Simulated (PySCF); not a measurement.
**C10H26Al2O2 ((Me2Al-mu-OiPr)2): density, localisation and related maps**

```yaml
atoms:
  - { symbol: Al, position_ang: [0.7316, 1.3386, -0.1388] }
  - { symbol: C, position_ang: [-0.1223, 2.8893, -0.9864] }
  - { symbol: C, position_ang: [2.5706, 1.4156, 0.5392] }
  - { symbol: O, position_ang: [0.4338, -0.2133, -1.1336] }
  - { symbol: C, position_ang: [1.1058, -0.6413, -2.3130] }
  - { symbol: C, position_ang: [2.3212, -1.4736, -1.9473] }
  - { symbol: C, position_ang: [0.1333, -1.3775, -3.2137] }
  - { symbol: Al, position_ang: [-0.7929, -1.0708, -0.0149] }
  - { symbol: C, position_ang: [-0.0449, -2.7149, 0.7504] }
  - { symbol: C, position_ang: [-2.6260, -1.0062, -0.7163] }
  - { symbol: O, position_ang: [-0.4409, 0.4539, 1.0198] }
  - { symbol: C, position_ang: [-1.2298, 1.0025, 2.0695] }
  - { symbol: C, position_ang: [-1.7039, -0.1135, 2.9804] }
  - { symbol: C, position_ang: [-0.4230, 2.0506, 2.8117] }
  - { symbol: H, position_ang: [-1.1775, 2.6894, -1.2383] }
  - { symbol: H, position_ang: [0.3864, 3.1623, -1.9276] }
  - { symbol: H, position_ang: [-0.1009, 3.7929, -0.3535] }
  - { symbol: H, position_ang: [2.7123, 2.2364, 1.2626] }
  - { symbol: H, position_ang: [3.3025, 1.5841, -0.2700] }
  - { symbol: H, position_ang: [2.8548, 0.4789, 1.0476] }
  - { symbol: H, position_ang: [1.4426, 0.2717, -2.8379] }
  - { symbol: H, position_ang: [2.9932, -0.9091, -1.2852] }
  - { symbol: H, position_ang: [2.0151, -2.3918, -1.4229] }
  - { symbol: H, position_ang: [2.8832, -1.7600, -2.8491] }
  - { symbol: H, position_ang: [0.6176, -1.6630, -4.1590] }
  - { symbol: H, position_ang: [-0.7383, -0.7480, -3.4428] }
  - { symbol: H, position_ang: [-0.2238, -2.3008, -2.7277] }
  - { symbol: H, position_ang: [-0.6671, -3.1096, 1.5716] }
  - { symbol: H, position_ang: [0.9680, -2.5536, 1.1560] }
  - { symbol: H, position_ang: [0.0281, -3.5227, 0.0013] }
  - { symbol: H, position_ang: [-2.7641, -1.7019, -1.5617] }
  - { symbol: H, position_ang: [-3.3797, -1.2868, 0.0395] }
  - { symbol: H, position_ang: [-2.8894, 0.0013, -1.0808] }
  - { symbol: H, position_ang: [-2.1122, 1.4893, 1.6122] }
  - { symbol: H, position_ang: [-2.3361, 0.2847, 3.7874] }
  - { symbol: H, position_ang: [-0.8441, -0.6333, 3.4304] }
  - { symbol: H, position_ang: [-2.3029, -0.8521, 2.4247] }
  - { symbol: H, position_ang: [-0.1042, 2.8592, 2.1350] }
  - { symbol: H, position_ang: [-1.0229, 2.5082, 3.6120] }
  - { symbol: H, position_ang: [0.4741, 1.5982, 3.2621] }
```

Geometry: PBE0-D3(BJ)/def2-SVP.

Level of theory: PySCF 2.14.0, PBE0/pcSseg-1 Al:pcSseg-2, SCF density, gas phase, non-relativistic.

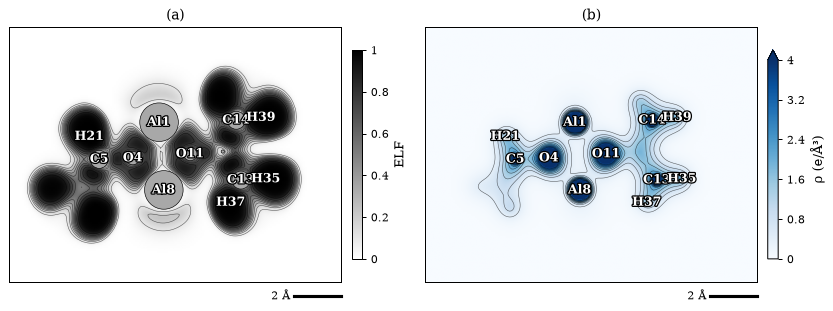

Figure 1. (a) electron localisation function; (b) total electron density on the plane of atoms O4, Al1 and O11. Grey discs cover the atomic cores in the ELF map.

Question: Read the bonding off the picture.

Answer: Atoms in the plane: Al, O, C and H.
C–O (1.42 Å): ρ at the midpoint is about 1.9 e/Å³, with its minimum of 1.7 e/Å³ about 0.5 Å from C; the ELF peaks at about 0.90 between the atoms; a shared but strongly polarised pair.
Al–O (1.87 Å): ρ at the midpoint is about 0.61 e/Å³; the ELF peaks at about 0.90 in the valence shell of O, 0.6 Å from its nucleus, and is about 0.55 at the midpoint.
C–H (1.11 Å): the density is about 2 e/Å³ at the midpoint; the ELF climbs to about 1 towards the hydrogen, as it does in any bond to H (a covalent bond by its length).

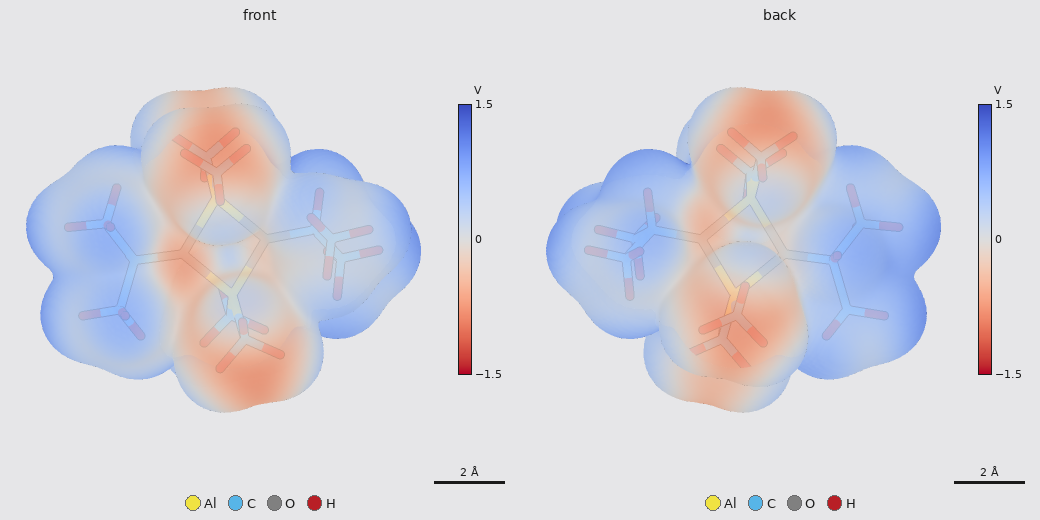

Figure 2. The electrostatic potential painted on the density surface at 0.002 e/bohr³, seen from the front and from behind; red is negative and blue positive.

Question: Where is the surface potential most negative and most positive?

Answer: The most negative region (about −0.7 V) lies over C2, C3, C9 and C10, the most positive (about +1.0 V) over Al1.

Question: How polar is the molecule by this calculation?

Answer: Its dipole moment is 0.12 D.

Timing: the PBE0/pcSseg-1 Al:pcSseg-2 NMR shielding run behind this (40 atoms in its input) needed 4.7 min on 2 threads of Intel Xeon Platinum 8259CL, with a peak memory of 3.4 GiB. The host was shared with other jobs.
